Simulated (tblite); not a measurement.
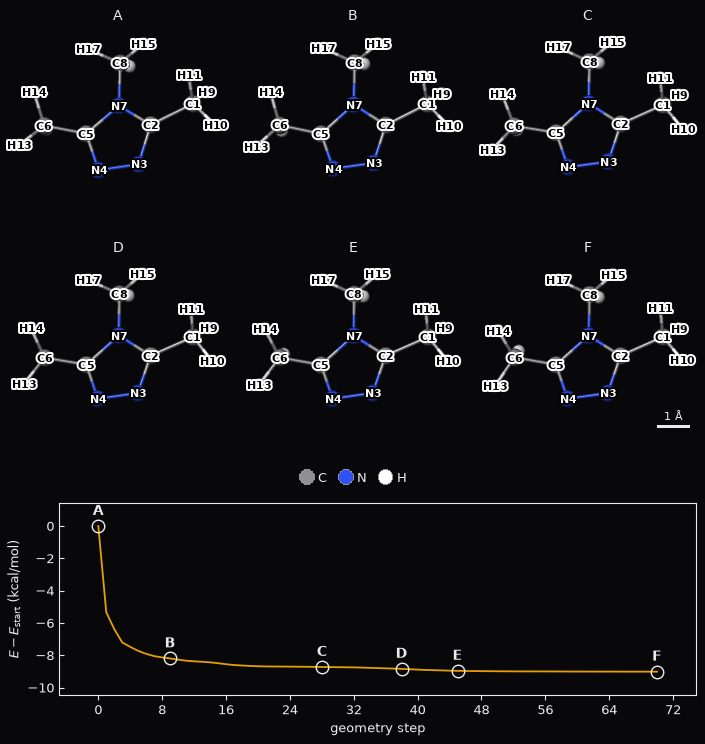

Frames of a relaxation of C5H9N3, marked on the history of the run. The picture is a ball-and-stick view, seen at a tilt.

All numbers below come from tblite, GFN2-xTB geometry optimisation, gas phase. 

### What happens along the run?

The energy falls by 9.01 kcal/mol in 70 geometry steps. An H atom moves most after the best rigid fit: 0.45 Å. By element the largest moves are H 0.45 Å, N 0.12 Å, C 0.07 Å. Some distances before and after: C–N 1.358 → 1.300 Å, C–N 1.338 → 1.372 Å, C–H 1.124 → 1.090 Å, C–C 1.509 → 1.480 Å. Among the angles between lasting bonds that change: H–C–H 114.9° → 109.3°, H–C–H 103.9° → 109.0°, H–C–H 112.9° → 108.8°. Groups turn about C–C by about 25°. From step 0 to 9: H atoms move most (0.09 Å), energy −8.19 kcal/mol. From step 9 to 28: an H atom moves most (0.13 Å), energy −0.53 kcal/mol. From step 28 to 38: an H atom moves most (0.15 Å), energy −0.12 kcal/mol. From step 38 to 45: an H atom moves most (0.11 Å), energy −0.12 kcal/mol. From step 45 to 70: an H atom moves most (0.11 Å), energy −0.05 kcal/mol.
